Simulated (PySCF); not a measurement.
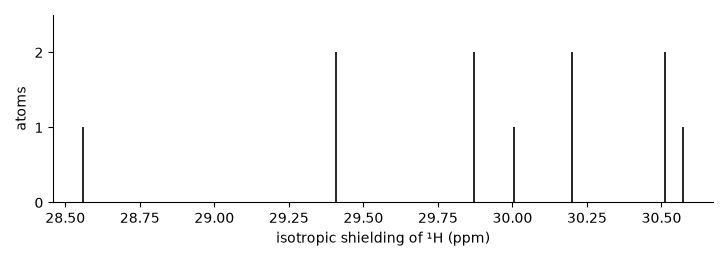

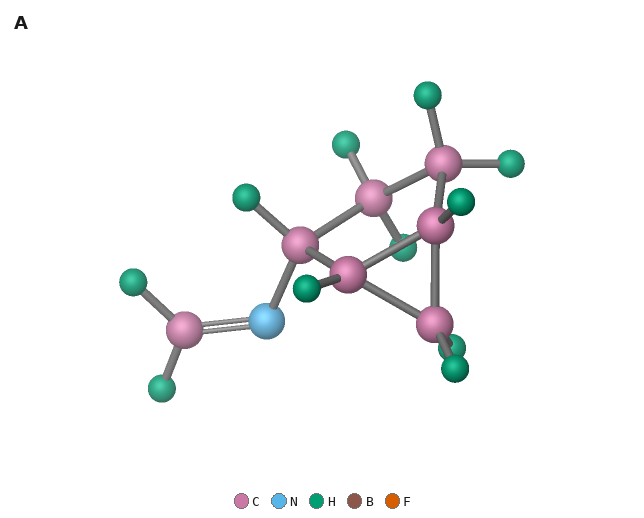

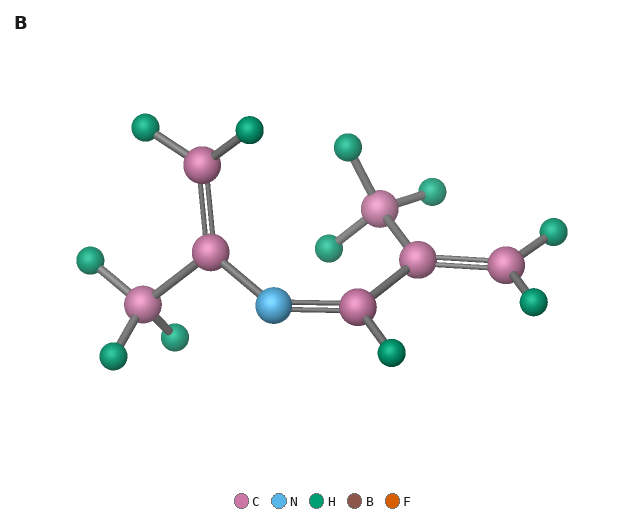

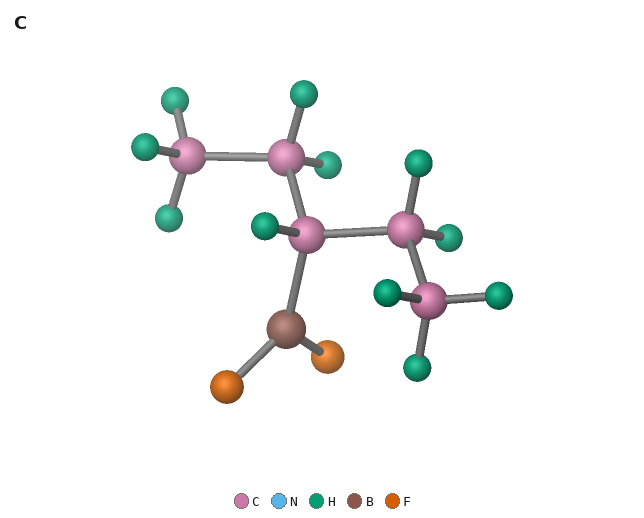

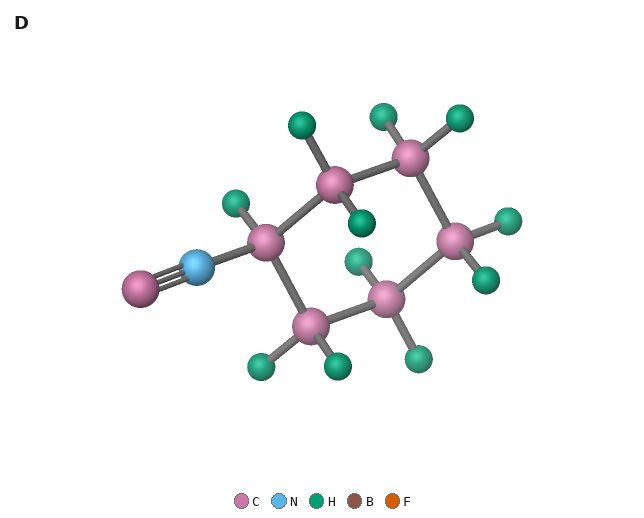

The sticks are computed shieldings of one of the molecules, for one fixed geometry (GFN2-xTB) with near-equal lines merged to their mean. Low shielding means a high chemical shift. Method: GIAO PBE0/pcSseg-1 NMR shielding, non-relativistic, gas phase (PySCF 2.14.0).

Question: Which molecule gives this pattern?

Answer: D, `[C-]#[N+]C1CCCCC1`. Its 11 H atoms give lines at 28.56, 29.41 (2 atoms), 29.87 (2 atoms), 30.01, 30.20 (2 atoms), 30.51 (2 atoms), 30.57 ppm.

The geometry is semi-empirical. Around B such bond lengths and angles can be off by a tenth of an ångström or more and by several degrees, and values that hang on the shape move with them.

Timing: 4 timed runs behind this (PBE0/pcSseg-1 NMR shielding; inputs of 19 atoms) took 27 to 34 s of wall time each, on one thread (processor not recorded).
